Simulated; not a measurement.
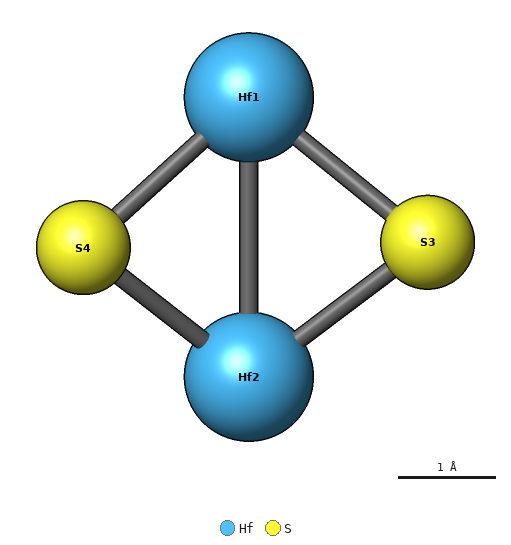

**Figure 1.** The structure (ball-and-stick view, seen on its broad side; atoms are numbered from 1 in the order of the input). Sticks mark near contacts.

## What a change does: single-point calculation on Hf2S2

System: Hf2S2, charge +1, multiplicity 4.
Method of run A: UKS PBE0-D4/def2-TZVP.

The geometry comes from this level: r2SCAN-D4/def2-SVP. Text and figures count atoms from 1; the logs count them from 0 in places.

## Input file, run A
```yaml
crystal:
  periodic: [false, false, false]
  atoms:
    - {symbol: Hf, position_ang: [-1.233623, 0.164593, -0.820860]}
    - {symbol: Hf, position_ang: [0.796145, -0.271578, 1.230904]}
    - {symbol: S, position_ang: [0.259757, -1.691552, -0.616570]}
    - {symbol: S, position_ang: [0.177732, 1.798538, 0.206515]}
basis:
  gaussian: {orbitals: def2-TZVP, initial_orbitals: start.molden}
total_charge: 1
magnetization: {spin_polarized: true, initial_magnetization: 3}
hamiltonian: {xc: pbe0, dispersion: d4}
scf: {omitted_lower_state_checks: [starts]}
output: {orbitals: {seedname: orbitals}}
```

Command:
```bash
dft run in.yaml --threads 4 --pin off --events-out ev --progress --plain --max-ram 3916MiB
```

Hardware: 4 threads of Arm Neoverse V1, 23 GiB of memory available, shared host.

## Output (run A)
```
Functional definition: PBE0
  parameter a = 0.25
  parameter kappa = 0.804
  parameter beta = 0.06672455060314922
  exchange = (1 - a)*pbe_x(kappa = kappa, mu = beta*pi^2/3) + a*exact_x
  correlation = pbe_c(beta = beta)
these checks for a lower state are left out or cut short: starts
1328 factors; their error is unknown
mean field evaluation 1: about -24270.2573 eV, gradient 8.8e1 eV
mean field evaluation 2: about -24271.8278 eV, gradient 2.3e0 eV
mean field evaluation 4: about -24271.9333 eV, gradient 1.2e-1 eV
mean field evaluation 8: about -24271.9335 eV, gradient 2.1e-5 eV
mean field -24271.93354224 eV, -891.9771055697 hartree, gradient 2.1e-5 eV, S^2 3.767432; 0 other end points of the search recorded, 0 dependent functions left out
reference -24271.93357697 eV, -891.9771068461 hartree; 29, 26 occupied and 125, 128 virtual orbitals, 1328 factors
Total energy: -24272.07374217 eV, -891.9822578223 hartree
Checks for a lower state left out: starts
```

For run B the input was changed thus:
```diff
-  gaussian: {orbitals: def2-TZVP, initial_orbitals: start.molden}
+  gaussian: {orbitals: def2-SVP, initial_orbitals: start.molden}
-scf: {omitted_lower_state_checks: [starts]}
```

Predict how the results change.

The total energy of run B is 186.0 kcal/mol higher, which measures the change of settings and not a stability. The HOMO goes from −9.36 to −9.42 eV. The LUMO goes from −7.14 to −7.23 eV. The basis functions go from 154 to 100. On the same kind of shared host run B took about 2.1 times as long.

## Output (run B)
```
Functional definition: PBE0
  parameter a = 0.25
  parameter kappa = 0.804
  parameter beta = 0.06672455060314922
  exchange = (1 - a)*pbe_x(kappa = kappa, mu = beta*pi^2/3) + a*exact_x
  correlation = pbe_c(beta = beta)
964 factors; integrals over basis functions are off by at most 6.1e-4 eV
mean field evaluation 1: about -24263.7734 eV, gradient 2.6e0 eV
mean field evaluation 2: about -24263.8083 eV, gradient 6.1e-2 eV
mean field evaluation 4: about -24263.8687 eV, gradient 2.4e-3 eV
mean field evaluation 8: about -24253.5908 eV, gradient 4.0e1 eV
mean field evaluation 16: about -24263.8683 eV, gradient 1.0e-1 eV
mean field evaluation 32: about -24263.8687 eV, gradient 3.6e-5 eV
mean field -24263.86866027 eV, -891.6807266241 hartree, gradient 3.8e-5 eV, S^2 3.766568; 6 other end points of the search recorded, 0 dependent functions left out
reference -24263.86870087 eV, -891.6807281159 hartree; 29, 26 occupied and 71, 74 virtual orbitals, 964 factors
Total energy: -24264.00886607 eV, -891.6858790922 hartree
```

## The two runs side by side

| quantity | run A | run B |
| --- | --- | --- |
| outcome | converged | converged |
| total energy (hartree) | −891.982258 | −891.685879 |
| HOMO (eV) | −9.36 | −9.42 |
| LUMO (eV) | −7.14 | −7.23 |
| ⟨S²⟩ | 3.767 | 3.767 |
| basis functions | 154 | 100 |
| wall time (shared host) | 7 s | 15 s |
